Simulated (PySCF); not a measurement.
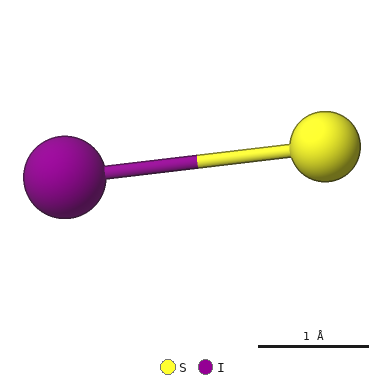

A diatomic species, drawn at its PBE0/3-21G (UKS) bond length. The species has charge +1 and is a spin triplet. Singly occupied orbitals: π↑↑. Program: PySCF 2.14.0; non-relativistic.

Give the equilibrium distance, the harmonic wavenumber and the dissociation energy to ground-configuration atoms with CCSD(T)/3-21G (ROHF); LC-wPBE/3-21G (UKS); PBE0/3-21G (UKS).

The species is SI⁺.

```tsv
level	r_e (Å)	ω_e (cm⁻¹)	D_e (eV)
CCSD(T)/3-21G (ROHF)	2.513	316	1.85
LC-wPBE/3-21G (UKS)	2.372	376	1.82
PBE0/3-21G (UKS)	2.410	381	2.69
```

The run warned: large T1 diagnostic.
